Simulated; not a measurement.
# Vibrational modes of TiO₂

A single layer of TiO₂ with a hexagonal cell, 1.9 Å from its lowest to its highest nuclei, a = 2.989 Å in the plane. Drawn are three of the zone-centre modes. The arrows give direction and relative size of each atom's displacement. Modes computed with PBE by linear response (a plane-wave cutoff of 420 eV and 9 × 9 × 1 k-points).

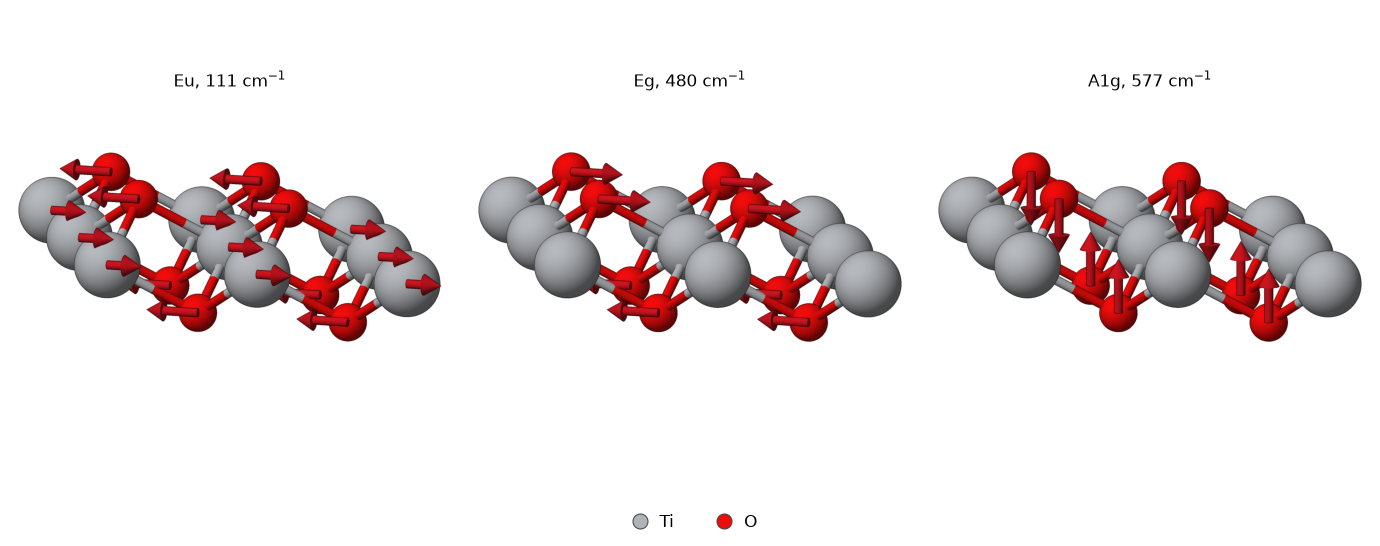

The Eu mode at 111 cm⁻¹ is twofold, so the motion can also point elsewhere; in it O has 60 % of the kinetic energy. The Eg mode at 480 cm⁻¹ is twofold, so the motion can also point elsewhere; in it the Ti atom stays at rest and the O atoms move. The A1g mode at 577 cm⁻¹: only O atoms move.

The run (DFPT phonons, PBE, TiO2, 3 atoms, k-mesh 9×9×1, cutoff 420 eV) took 17 s on 4 threads of Arm Neoverse V1, shared host.
